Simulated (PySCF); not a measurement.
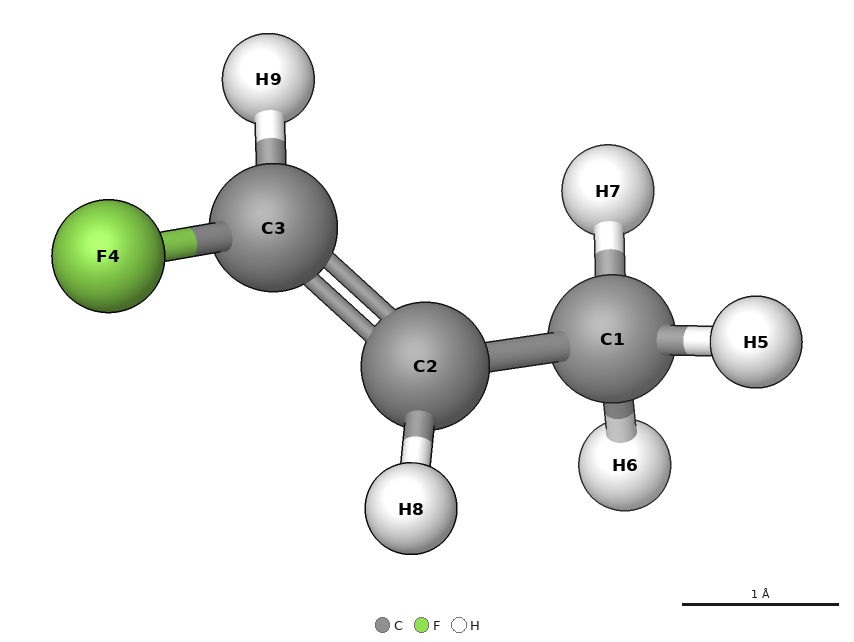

The view is orthographic, and the bar gives the scale. The computed structure is the end point of a PBE0-D3(BJ)/def2-SVP optimisation. No frequency run is at hand to confirm it as a minimum.

Give an XYZ file in the frame of the picture: x to the right, y up, z towards the viewer, origin at the mean of the atomic positions.

```xyz
9
C3H5F
C    1.02  -0.20  -0.53
C   -0.19  -0.37   0.34
C   -1.16   0.52   0.43
F   -2.23   0.34   1.22
H    1.94  -0.22   0.07
H    1.10  -1.01  -1.27
H    0.99   0.76  -1.08
H   -0.28  -1.29   0.93
H   -1.20   1.47  -0.10
```

Time and hardware: the PBE0-D3(BJ)/def2-SVP geometry optimisation behind this (9 atoms in its input) took 19 s on one thread (processor not recorded).
